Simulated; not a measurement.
## Run report: C₂H₆SSi, molecular dynamics (part 2 of 3)

The same run, continued: C₂H₆SSi; RKS PBE0/def2-SVP. It belongs to a series of runs on one base structure; here: dynamics from the highest image of the converged band.

Geometry of the input (Å):
```
Si -0.9073  1.1579  0.3550
C  0.1972  0.0957  -0.7082
C  1.2592  -0.6938  -0.1074
S  -0.1443  -1.8812  -0.1744
H  -0.4639  2.5757  0.1601
H  -0.8596  0.8459  1.8308
H  -2.3246  1.0325  -0.0977
H  -0.3054  -1.5479  -1.5017
H  2.1048  -1.0461  -0.7164
H  1.5272  -0.5898  0.9629
```

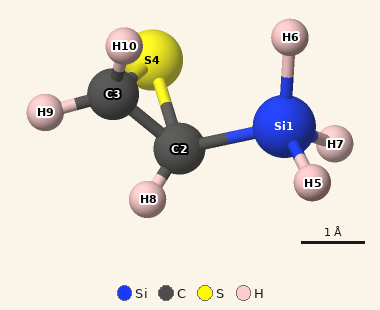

Figure 1. The geometry at step 144 of the log (ball-and-stick view, seen at a tilt; atoms are numbered from 1 in the order of the input).

### What the program printed, continued
```
md step    90: t =    45.00 fs  T =  1975.5 K  F+E_penalty+E_count = -20865.63690365 eV  E_kin = 2.042859 eV  conserved = -20863.59404457 eV  (30 SCF iters)
md step    91: t =    45.50 fs  T =  2201.7 K  F+E_penalty+E_count = -20865.87216891 eV  E_kin = 2.276728 eV  conserved = -20863.59544113 eV  (29 SCF iters)
md step    92: t =    46.00 fs  T =  2404.4 K  F+E_penalty+E_count = -20866.08328620 eV  E_kin = 2.486349 eV  conserved = -20863.59693712 eV  (29 SCF iters)
md step    93: t =    46.50 fs  T =  2562.4 K  F+E_penalty+E_count = -20866.24780509 eV  E_kin = 2.649749 eV  conserved = -20863.59805574 eV  (29 SCF iters)
md step    94: t =    47.00 fs  T =  2658.8 K  F+E_penalty+E_count = -20866.34772539 eV  E_kin = 2.749462 eV  conserved = -20863.59826368 eV  (29 SCF iters)
md step    95: t =    47.50 fs  T =  2687.7 K  F+E_penalty+E_count = -20866.37673916 eV  E_kin = 2.779308 eV  conserved = -20863.59743104 eV  (25 SCF iters)
md step    96: t =    48.00 fs  T =  2655.7 K  F+E_penalty+E_count = -20866.34236299 eV  E_kin = 2.746195 eV  conserved = -20863.59616817 eV  (28 SCF iters)
md step    97: t =    48.50 fs  T =  2575.7 K  F+E_penalty+E_count = -20866.25885000 eV  E_kin = 2.663438 eV  conserved = -20863.59541155 eV  (28 SCF iters)
md step    98: t =    49.00 fs  T =  2456.9 K  F+E_penalty+E_count = -20866.13606286 eV  E_kin = 2.540624 eV  conserved = -20863.59543844 eV  (29 SCF iters)
md step    99: t =    49.50 fs  T =  2301.8 K  F+E_penalty+E_count = -20865.97587282 eV  E_kin = 2.380226 eV  conserved = -20863.59564724 eV  (30 SCF iters)
md step   100: t =    50.00 fs  T =  2111.6 K  F+E_penalty+E_count = -20865.77890403 eV  E_kin = 2.183541 eV  conserved = -20863.59536327 eV  (29 SCF iters)
md step   101: t =    50.50 fs  T =  1893.4 K  F+E_penalty+E_count = -20865.55237213 eV  E_kin = 1.957897 eV  conserved = -20863.59447502 eV  (29 SCF iters)
md step   102: t =    51.00 fs  T =  1661.3 K  F+E_penalty+E_count = -20865.31121803 eV  E_kin = 1.717914 eV  conserved = -20863.59330364 eV  (29 SCF iters)
md step   103: t =    51.50 fs  T =  1432.7 K  F+E_penalty+E_count = -20865.07376372 eV  E_kin = 1.481553 eV  conserved = -20863.59221066 eV  (30 SCF iters)
md step   104: t =    52.00 fs  T =  1223.7 K  F+E_penalty+E_count = -20864.85679594 eV  E_kin = 1.265406 eV  conserved = -20863.59139026 eV  (30 SCF iters)
md step   105: t =    52.50 fs  T =  1046.3 K  F+E_penalty+E_count = -20864.67287916 eV  E_kin = 1.082008 eV  conserved = -20863.59087160 eV  (30 SCF iters)
md step   106: t =    53.00 fs  T =   908.4 K  F+E_penalty+E_count = -20864.52996871 eV  E_kin = 0.939375 eV  conserved = -20863.59059404 eV  (30 SCF iters)
md step   107: t =    53.50 fs  T =   814.1 K  F+E_penalty+E_count = -20864.43227942 eV  E_kin = 0.841796 eV  conserved = -20863.59048386 eV  (30 SCF iters)
md step   108: t =    54.00 fs  T =   764.8 K  F+E_penalty+E_count = -20864.38135179 eV  E_kin = 0.790849 eV  conserved = -20863.59050280 eV  (30 SCF iters)
md step   109: t =    54.50 fs  T =   760.0 K  F+E_penalty+E_count = -20864.37660760 eV  E_kin = 0.785933 eV  conserved = -20863.59067450 eV  (31 SCF iters)
md step   110: t =    55.00 fs  T =   796.8 K  F+E_penalty+E_count = -20864.41500892 eV  E_kin = 0.823915 eV  conserved = -20863.59109406 eV  (31 SCF iters)
md step   111: t =    55.50 fs  T =   868.2 K  F+E_penalty+E_count = -20864.48971892 eV  E_kin = 0.897801 eV  conserved = -20863.59191840 eV  (31 SCF iters)
md step   112: t =    56.00 fs  T =   961.9 K  F+E_penalty+E_count = -20864.58799011 eV  E_kin = 0.994672 eV  conserved = -20863.59331771 eV  (27 SCF iters)
md step   113: t =    56.50 fs  T =  1057.7 K  F+E_penalty+E_count = -20864.68911163 eV  E_kin = 1.093762 eV  conserved = -20863.59535010 eV  (30 SCF iters)
md step   114: t =    57.00 fs  T =  1128.4 K  F+E_penalty+E_count = -20864.76451744 eV  E_kin = 1.166848 eV  conserved = -20863.59766983 eV  (30 SCF iters)
md step   115: t =    57.50 fs  T =  1146.3 K  F+E_penalty+E_count = -20864.78444069 eV  E_kin = 1.185364 eV  conserved = -20863.59907677 eV  (30 SCF iters)
md step   116: t =    58.00 fs  T =  1101.7 K  F+E_penalty+E_count = -20864.73678801 eV  E_kin = 1.139271 eV  conserved = -20863.59751711 eV  (30 SCF iters)
md step   117: t =    58.50 fs  T =  1028.5 K  F+E_penalty+E_count = -20864.65548682 eV  E_kin = 1.063526 eV  conserved = -20863.59196115 eV  (30 SCF iters)
md step   118: t =    59.00 fs  T =  1008.7 K  F+E_penalty+E_count = -20864.62895938 eV  E_kin = 1.043056 eV  conserved = -20863.58590373 eV  (30 SCF iters)
md step   119: t =    59.50 fs  T =  1121.1 K  F+E_penalty+E_count = -20864.74526218 eV  E_kin = 1.159271 eV  conserved = -20863.58599114 eV  (30 SCF iters)
md step   120: t =    60.00 fs  T =  1362.6 K  F+E_penalty+E_count = -20865.00214934 eV  E_kin = 1.409018 eV  conserved = -20863.59313132 eV  (30 SCF iters)
md step   121: t =    60.50 fs  T =  1640.5 K  F+E_penalty+E_count = -20865.29707149 eV  E_kin = 1.696367 eV  conserved = -20863.60070439 eV  (30 SCF iters)
md step   122: t =    61.00 fs  T =  1849.9 K  F+E_penalty+E_count = -20865.51663406 eV  E_kin = 1.912963 eV  conserved = -20863.60367063 eV  (30 SCF iters)
md step   123: t =    61.50 fs  T =  1940.9 K  F+E_penalty+E_count = -20865.60955111 eV  E_kin = 2.007078 eV  conserved = -20863.60247297 eV  (30 SCF iters)
md step   124: t =    62.00 fs  T =  1920.8 K  F+E_penalty+E_count = -20865.58587645 eV  E_kin = 1.986268 eV  conserved = -20863.59960865 eV  (30 SCF iters)
md step   125: t =    62.50 fs  T =  1824.3 K  F+E_penalty+E_count = -20865.48329981 eV  E_kin = 1.886502 eV  conserved = -20863.59679739 eV  (30 SCF iters)
md step   126: t =    63.00 fs  T =  1689.2 K  F+E_penalty+E_count = -20865.34136390 eV  E_kin = 1.746717 eV  conserved = -20863.59464717 eV  (30 SCF iters)
md step   127: t =    63.50 fs  T =  1545.4 K  F+E_penalty+E_count = -20865.19128122 eV  E_kin = 1.598113 eV  conserved = -20863.59316805 eV  (30 SCF iters)
md step   128: t =    64.00 fs  T =  1414.5 K  F+E_penalty+E_count = -20865.05493640 eV  E_kin = 1.462747 eV  conserved = -20863.59218891 eV  (30 SCF iters)
md step   129: t =    64.50 fs  T =  1310.8 K  F+E_penalty+E_count = -20864.94701618 eV  E_kin = 1.355473 eV  conserved = -20863.59154300 eV  (30 SCF iters)
md step   130: t =    65.00 fs  T =  1243.8 K  F+E_penalty+E_count = -20864.87729615 eV  E_kin = 1.286168 eV  conserved = -20863.59112852 eV  (27 SCF iters)
md step   131: t =    65.50 fs  T =  1219.6 K  F+E_penalty+E_count = -20864.85207893 eV  E_kin = 1.261171 eV  conserved = -20863.59090826 eV  (30 SCF iters)
md step   132: t =    66.00 fs  T =  1241.5 K  F+E_penalty+E_count = -20864.87471353 eV  E_kin = 1.283827 eV  conserved = -20863.59088668 eV  (30 SCF iters)
md step   133: t =    66.50 fs  T =  1309.8 K  F+E_penalty+E_count = -20864.94552098 eV  E_kin = 1.354439 eV  conserved = -20863.59108165 eV  (30 SCF iters)
md step   134: t =    67.00 fs  T =  1421.6 K  F+E_penalty+E_count = -20865.06153970 eV  E_kin = 1.470033 eV  conserved = -20863.59150716 eV  (30 SCF iters)
md step   135: t =    67.50 fs  T =  1570.6 K  F+E_penalty+E_count = -20865.21633507 eV  E_kin = 1.624155 eV  conserved = -20863.59218019 eV  (29 SCF iters)
md step   136: t =    68.00 fs  T =  1747.1 K  F+E_penalty+E_count = -20865.39978842 eV  E_kin = 1.806645 eV  conserved = -20863.59314314 eV  (30 SCF iters)
md step   137: t =    68.50 fs  T =  1937.0 K  F+E_penalty+E_count = -20865.59752157 eV  E_kin = 2.003031 eV  conserved = -20863.59449045 eV  (29 SCF iters)
md step   138: t =    69.00 fs  T =  2121.0 K  F+E_penalty+E_count = -20865.78960690 eV  E_kin = 2.193241 eV  conserved = -20863.59636596 eV  (30 SCF iters)
md step   139: t =    69.50 fs  T =  2272.4 K  F+E_penalty+E_count = -20865.94872174 eV  E_kin = 2.349860 eV  conserved = -20863.59886142 eV  (30 SCF iters)
md step   140: t =    70.00 fs  T =  2357.3 K  F+E_penalty+E_count = -20866.03936419 eV  E_kin = 2.437637 eV  conserved = -20863.60172677 eV  (30 SCF iters)
md step   141: t =    70.50 fs  T =  2338.9 K  F+E_penalty+E_count = -20866.02250991 eV  E_kin = 2.418649 eV  conserved = -20863.60386137 eV  (30 SCF iters)
md step   142: t =    71.00 fs  T =  2194.8 K  F+E_penalty+E_count = -20865.87265791 eV  E_kin = 2.269586 eV  conserved = -20863.60307150 eV  (30 SCF iters)
md step   143: t =    71.50 fs  T =  1944.9 K  F+E_penalty+E_count = -20865.60872592 eV  E_kin = 2.011141 eV  conserved = -20863.59758531 eV  (30 SCF iters)
md step   144: t =    72.00 fs  T =  1668.7 K  F+E_penalty+E_count = -20865.31521980 eV  E_kin = 1.725540 eV  conserved = -20863.58967941 eV  (30 SCF iters)
md step   145: t =    72.50 fs  T =  1470.2 K  F+E_penalty+E_count = -20865.10626489 eV  E_kin = 1.520309 eV  conserved = -20863.58595578 eV  (30 SCF iters)
md step   146: t =    73.00 fs  T =  1398.4 K  F+E_penalty+E_count = -20865.03559973 eV  E_kin = 1.446098 eV  conserved = -20863.58950210 eV  (29 SCF iters)
md step   147: t =    73.50 fs  T =  1410.7 K  F+E_penalty+E_count = -20865.05440706 eV  E_kin = 1.458754 eV  conserved = -20863.59565282 eV  (30 SCF iters)
md step   148: t =    74.00 fs  T =  1423.7 K  F+E_penalty+E_count = -20865.07135167 eV  E_kin = 1.472271 eV  conserved = -20863.59908082 eV  (30 SCF iters)
md step   149: t =    74.50 fs  T =  1382.1 K  F+E_penalty+E_count = -20865.02820146 eV  E_kin = 1.429212 eV  conserved = -20863.59898953 eV  (27 SCF iters)
md step   150: t =    75.00 fs  T =  1276.9 K  F+E_penalty+E_count = -20864.91750916 eV  E_kin = 1.320429 eV  conserved = -20863.59708065 eV  (30 SCF iters)
md step   151: t =    75.50 fs  T =  1128.4 K  F+E_penalty+E_count = -20864.76170782 eV  E_kin = 1.166855 eV  conserved = -20863.59485252 eV  (30 SCF iters)
md step   152: t =    76.00 fs  T =   965.4 K  F+E_penalty+E_count = -20864.59120975 eV  E_kin = 0.998257 eV  conserved = -20863.59295282 eV  (30 SCF iters)
md step   153: t =    76.50 fs  T =   814.2 K  F+E_penalty+E_count = -20864.43351170 eV  E_kin = 0.841979 eV  conserved = -20863.59153261 eV  (30 SCF iters)
md step   154: t =    77.00 fs  T =   695.6 K  F+E_penalty+E_count = -20864.30986962 eV  E_kin = 0.719291 eV  conserved = -20863.59057903 eV  (30 SCF iters)
md step   155: t =    77.50 fs  T =   623.6 K  F+E_penalty+E_count = -20864.23486443 eV  E_kin = 0.644816 eV  conserved = -20863.59004818 eV  (30 SCF iters)
md step   156: t =    78.00 fs  T =   606.2 K  F+E_penalty+E_count = -20864.21673995 eV  E_kin = 0.626856 eV  conserved = -20863.58988429 eV  (30 SCF iters)
md step   157: t =    78.50 fs  T =   646.1 K  F+E_penalty+E_count = -20864.25810046 eV  E_kin = 0.668084 eV  conserved = -20863.59001661 eV  (29 SCF iters)
md step   158: t =    79.00 fs  T =   741.3 K  F+E_penalty+E_count = -20864.35690363 eV  E_kin = 0.766516 eV  conserved = -20863.59038795 eV  (31 SCF iters)
md step   159: t =    79.50 fs  T =   886.1 K  F+E_penalty+E_count = -20864.50731029 eV  E_kin = 0.916315 eV  conserved = -20863.59099499 eV  (30 SCF iters)
md step   160: t =    80.00 fs  T =  1071.4 K  F+E_penalty+E_count = -20864.69978980 eV  E_kin = 1.107892 eV  conserved = -20863.59189787 eV  (30 SCF iters)
md step   161: t =    80.50 fs  T =  1283.4 K  F+E_penalty+E_count = -20864.92034446 eV  E_kin = 1.327183 eV  conserved = -20863.59316141 eV  (30 SCF iters)
md step   162: t =    81.00 fs  T =  1503.8 K  F+E_penalty+E_count = -20865.14972012 eV  E_kin = 1.555007 eV  conserved = -20863.59471275 eV  (30 SCF iters)
md step   163: t =    81.50 fs  T =  1710.2 K  F+E_penalty+E_count = -20865.36461973 eV  E_kin = 1.768448 eV  conserved = -20863.59617211 eV  (30 SCF iters)
md step   164: t =    82.00 fs  T =  1882.3 K  F+E_penalty+E_count = -20865.54325984 eV  E_kin = 1.946450 eV  conserved = -20863.59680972 eV  (30 SCF iters)
md step   165: t =    82.50 fs  T =  2011.0 K  F+E_penalty+E_count = -20865.67550770 eV  E_kin = 2.079559 eV  conserved = -20863.59594864 eV  (30 SCF iters)
md step   166: t =    83.00 fs  T =  2105.9 K  F+E_penalty+E_count = -20865.77160392 eV  E_kin = 2.177706 eV  conserved = -20863.59389792 eV  (30 SCF iters)
md step   167: t =    83.50 fs  T =  2190.3 K  F+E_penalty+E_count = -20865.85734303 eV  E_kin = 2.264985 eV  conserved = -20863.59235819 eV  (26 SCF iters)
md step   168: t =    84.00 fs  T =  2281.0 K  F+E_penalty+E_count = -20865.95168387 eV  E_kin = 2.358736 eV  conserved = -20863.59294809 eV  (29 SCF iters)
md step   169: t =    84.50 fs  T =  2370.3 K  F+E_penalty+E_count = -20866.04626754 eV  E_kin = 2.451038 eV  conserved = -20863.59522945 eV  (29 SCF iters)
md step   170: t =    85.00 fs  T =  2431.0 K  F+E_penalty+E_count = -20866.11106882 eV  E_kin = 2.513808 eV  conserved = -20863.59726059 eV  (30 SCF iters)
md step   171: t =    85.50 fs  T =  2438.5 K  F+E_penalty+E_count = -20866.11942312 eV  E_kin = 2.521653 eV  conserved = -20863.59776965 eV  (30 SCF iters)
md step   172: t =    86.00 fs  T =  2387.0 K  F+E_penalty+E_count = -20866.06523355 eV  E_kin = 2.468331 eV  conserved = -20863.59690224 eV  (29 SCF iters)
md step   173: t =    86.50 fs  T =  2288.2 K  F+E_penalty+E_count = -20865.96163495 eV  E_kin = 2.366187 eV  conserved = -20863.59544824 eV  (30 SCF iters)
md step   174: t =    87.00 fs  T =  2162.6 K  F+E_penalty+E_count = -20865.83032939 eV  E_kin = 2.236262 eV  conserved = -20863.59406716 eV  (30 SCF iters)
md step   175: t =    87.50 fs  T =  2029.9 K  F+E_penalty+E_count = -20865.69214082 eV  E_kin = 2.099070 eV  conserved = -20863.59307034 eV  (30 SCF iters)
md step   176: t =    88.00 fs  T =  1904.9 K  F+E_penalty+E_count = -20865.56233145 eV  E_kin = 1.969832 eV  conserved = -20863.59249983 eV  (30 SCF iters)
md step   177: t =    88.50 fs  T =  1796.4 K  F+E_penalty+E_count = -20865.44983742 eV  E_kin = 1.857579 eV  conserved = -20863.59225877 eV  (30 SCF iters)
md step   178: t =    89.00 fs  T =  1708.2 K  F+E_penalty+E_count = -20865.35860989 eV  E_kin = 1.766398 eV  conserved = -20863.59221184 eV  (30 SCF iters)
md step   179: t =    89.50 fs  T =  1641.4 K  F+E_penalty+E_count = -20865.28957683 eV  E_kin = 1.697325 eV  conserved = -20863.59225213 eV  (30 SCF iters)
md step   180: t =    90.00 fs  T =  1595.5 K  F+E_penalty+E_count = -20865.24221024 eV  E_kin = 1.649867 eV  conserved = -20863.59234327 eV  (30 SCF iters)
md step   181: t =    90.50 fs  T =  1569.0 K  F+E_penalty+E_count = -20865.21506416 eV  E_kin = 1.622522 eV  conserved = -20863.59254225 eV  (29 SCF iters)
md step   182: t =    91.00 fs  T =  1558.8 K  F+E_penalty+E_count = -20865.20496418 eV  E_kin = 1.611964 eV  conserved = -20863.59299980 eV  (30 SCF iters)
md step   183: t =    91.50 fs  T =  1557.8 K  F+E_penalty+E_count = -20865.20486592 eV  E_kin = 1.610925 eV  conserved = -20863.59394055 eV  (30 SCF iters)
md step   184: t =    92.00 fs  T =  1552.4 K  F+E_penalty+E_count = -20865.20084959 eV  E_kin = 1.605279 eV  conserved = -20863.59557103 eV  (30 SCF iters)
md step   185: t =    92.50 fs  T =  1520.1 K  F+E_penalty+E_count = -20865.16977521 eV  E_kin = 1.571920 eV  conserved = -20863.59785508 eV  (27 SCF iters)
md step   186: t =    93.00 fs  T =  1432.3 K  F+E_penalty+E_count = -20865.08120117 eV  E_kin = 1.481134 eV  conserved = -20863.60006670 eV  (30 SCF iters)
md step   187: t =    93.50 fs  T =  1266.4 K  F+E_penalty+E_count = -20864.90995867 eV  E_kin = 1.309600 eV  conserved = -20863.60035872 eV  (30 SCF iters)
md step   188: t =    94.00 fs  T =  1032.1 K  F+E_penalty+E_count = -20864.66382786 eV  E_kin = 1.067302 eV  conserved = -20863.59652614 eV  (31 SCF iters)
md step   189: t =    94.50 fs  T =   795.3 K  F+E_penalty+E_count = -20864.41169815 eV  E_kin = 0.822412 eV  conserved = -20863.58928627 eV  (30 SCF iters)
md step   190: t =    95.00 fs  T =   658.5 K  F+E_penalty+E_count = -20864.26567177 eV  E_kin = 0.680983 eV  conserved = -20863.58468839 eV  (30 SCF iters)
md step   191: t =    95.50 fs  T =   681.8 K  F+E_penalty+E_count = -20864.29301107 eV  E_kin = 0.705059 eV  conserved = -20863.58795229 eV  (31 SCF iters)
md step   192: t =    96.00 fs  T =   822.3 K  F+E_penalty+E_count = -20864.44592131 eV  E_kin = 0.850320 eV  conserved = -20863.59560109 eV  (30 SCF iters)
md step   193: t =    96.50 fs  T =   974.9 K  F+E_penalty+E_count = -20864.60875457 eV  E_kin = 1.008097 eV  conserved = -20863.60065746 eV  (30 SCF iters)
md step   194: t =    97.00 fs  T =  1059.7 K  F+E_penalty+E_count = -20864.69677594 eV  E_kin = 1.095827 eV  conserved = -20863.60094929 eV  (30 SCF iters)
md step   195: t =    97.50 fs  T =  1059.5 K  F+E_penalty+E_count = -20864.69404504 eV  E_kin = 1.095637 eV  conserved = -20863.59840810 eV  (29 SCF iters)
md step   196: t =    98.00 fs  T =  1001.0 K  F+E_penalty+E_count = -20864.63044790 eV  E_kin = 1.035146 eV  conserved = -20863.59530193 eV  (29 SCF iters)
md step   197: t =    98.50 fs  T =   924.3 K  F+E_penalty+E_count = -20864.54862611 eV  E_kin = 0.955809 eV  conserved = -20863.59281732 eV  (30 SCF iters)
md step   198: t =    99.00 fs  T =   863.9 K  F+E_penalty+E_count = -20864.48461124 eV  E_kin = 0.893327 eV  conserved = -20863.59128469 eV  (29 SCF iters)
```

Run time: the PBE0/def2-SVP dynamics run behind this (10 atoms in its input) took 5.6 min of wall time on 2 threads of Intel Xeon Platinum 8375C (Ice Lake), with a peak memory of 0.21 GiB. The command was `dft run input.yaml --threads 2 --pin off --max-ram 3072MiB --backend cpu --events-out ev --progress --plain --runs-dir out`. The host was shared, and the program was a development build.
